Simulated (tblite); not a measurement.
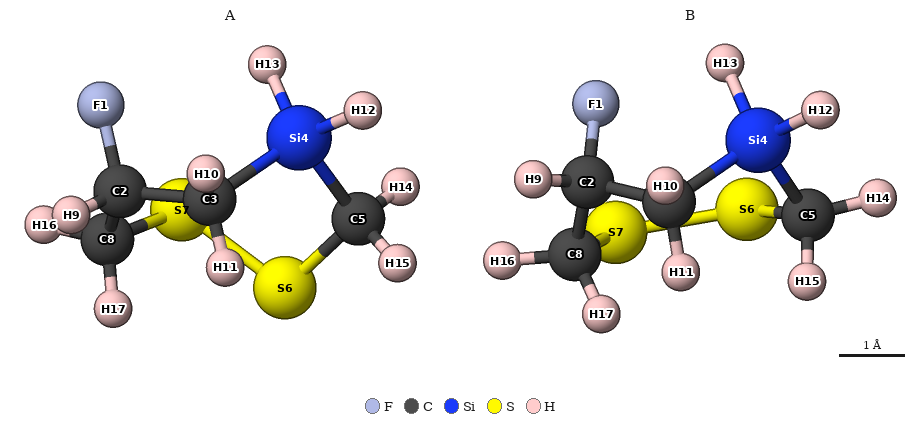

Two geometries of C₄H₉FS₂Si, drawn at one scale. One is the start of a relaxation, the other its converged end. Style: ball-and-stick. Shown from a free direction.

Method: GFN2-xTB geometry optimisation, gas phase in tblite 0.8.0. 

### Which of the two is the end point?

Structure A is the relaxed one. After 108 geometry steps the energy has fallen by 1.539 eV. The atom that moves furthest after the best rigid fit is S6 (1.34 Å). By element the largest moves are S 1.34 Å, H 0.85 Å, F 0.82 Å, C 0.30 Å, Si 0.11 Å. Near-neighbour distances that change, for instance: Si4–S7 3.692 → 3.184 Å, C3–Si4 1.859 → 1.914 Å, S7–C8 1.784 → 1.835 Å, S6–S7 2.072 → 2.025 Å. Among the angles between lasting bonds that change: C5–S6–S7 116.8° → 102.8°, S6–S7–C8 116.6° → 103.7°, C3–C2–C8 107.1° → 115.4°. Groups turn about S6–S7 by about 95°, C5–S6 by about 85°, Si4–C5 by about 40°.

The GFN2-xTB geometry optimisation behind this (17 atoms in its input) needed 1.5 s of wall time on one thread of Intel Xeon at 2.7 GHz, with a peak memory of 0.18 GiB. The host was shared with other jobs.
